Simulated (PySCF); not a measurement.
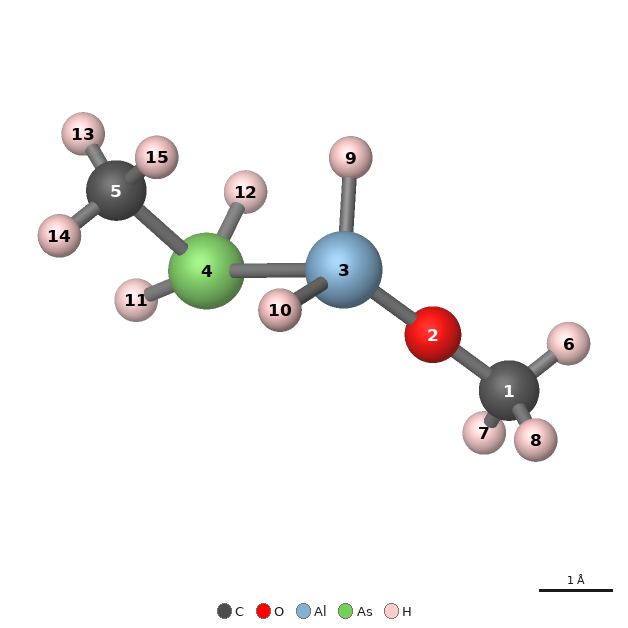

Atoms carry their numbers in the input. The computed structure is the end point of a GFN2-xTB optimisation. No frequency run is at hand to confirm it as a minimum.

List the bonds and their lengths.

| bond | length (Å) |
| --- | --- |
| C1–O2 | 1.398 |
| C1–H6 | 1.093 |
| C1–H7 | 1.093 |
| C1–H8 | 1.093 |
| O2–Al3 | 1.647 |
| Al3–As4 | 2.615 |
| Al3–H9 | 1.560 |
| Al3–H10 | 1.552 |
| As4–C5 | 1.954 |
| As4–H11 | 1.513 |
| As4–H12 | 1.494 |
| C5–H13 | 1.090 |
| C5–H14 | 1.091 |
| C5–H15 | 1.092 |

The run behind this (15 atoms in its input) took 52 s of wall time on one thread (processor not recorded).
